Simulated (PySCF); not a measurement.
# C5H7FOSi2: what the fields show

```yaml
atoms:
  - { symbol: C, position_ang: [-3.7617, 0.2926, -0.1053] }
  - { symbol: C, position_ang: [-2.3804, -0.0734, 0.1002] }
  - { symbol: C, position_ang: [-1.2267, -0.3769, 0.2818] }
  - { symbol: Si, position_ang: [0.5396, -0.8399, 0.4898] }
  - { symbol: C, position_ang: [1.7083, 0.6436, 0.8817] }
  - { symbol: Si, position_ang: [2.8700, 0.3940, -0.6102] }
  - { symbol: F, position_ang: [4.1840, -0.4117, -0.1108] }
  - { symbol: C, position_ang: [1.5486, -0.9200, -1.2004] }
  - { symbol: O, position_ang: [1.3661, -1.5026, -2.2377] }
  - { symbol: H, position_ang: [-3.8216, 1.2994, -0.5182] }
  - { symbol: H, position_ang: [-4.3009, 0.2645, 0.8414] }
  - { symbol: H, position_ang: [-4.2295, -0.4037, -0.8008] }
  - { symbol: H, position_ang: [0.6885, -2.0142, 1.3490] }
  - { symbol: H, position_ang: [2.2077, 0.5868, 1.8461] }
  - { symbol: H, position_ang: [1.1886, 1.5993, 0.8704] }
  - { symbol: H, position_ang: [3.4118, 1.4710, -1.4122] }
```

Geometry: GFN2-xTB.

These are results of PySCF, PBE0/pcSseg-1, SCF density, gas phase, non-relativistic, not measurements.

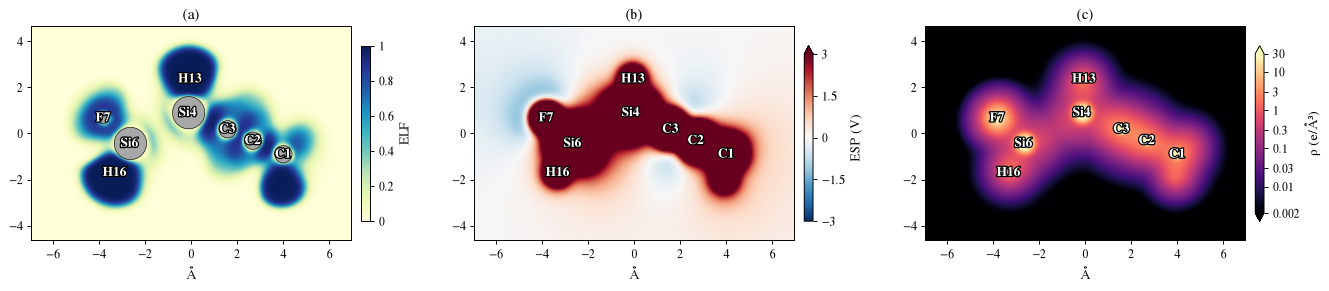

Figure 1. (a) ELF; (b) molecular electrostatic potential; (c) electron density on the plane of atoms F7, Si6 and H16. Grey discs cover the atomic cores in the ELF map.

**What do the fields say about this system?**

The plane passes through C, Si, F and H nuclei. C–C (1.21 Å): ρ at the midpoint is about 2.7 e/Å³; the ELF peaks at about 0.90 between the atoms (a multiple bond). Si–F (1.62 Å): the density is about 1 e/Å³ at the midpoint; the ELF peaks at about 0.85 in the valence shell of F, 0.5 Å from its nucleus, and is about 0.50 at the midpoint. C–Si (1.84 Å): ρ at the midpoint is about 0.93 e/Å³; the ELF peaks at about 0.95 between the atoms: a shared electron pair. The ELF also peaks beside F7, away from the bonds: lone-pair regions. In this plane, outside the dense part of the molecule, the potential is most negative (−1.1 V) near F7.

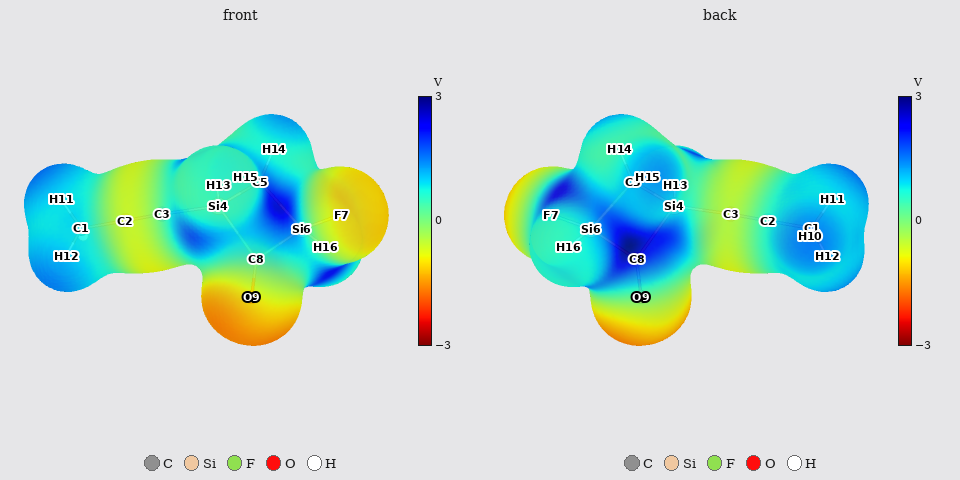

Figure 2. The molecular electrostatic potential painted on the density surface at 0.004 e/bohr³, seen from the front and from behind; red is negative and blue positive.

**Where is the surface potential most negative and most positive?**

The most negative region (about −1.6 V) lies over O9, the most positive (about +2.6 V) over Si6. O9 is a likely acceptor of a hydrogen bond.

**What dipole moment does the calculation give?**

Its dipole moment is 4.07 D.

The PBE0/pcSseg-1 NMR shielding run behind this (16 atoms in its input) took 55 s on one thread of Arm Neoverse V1, with a peak memory of 0.93 GiB. The host was shared, so the time is rough.
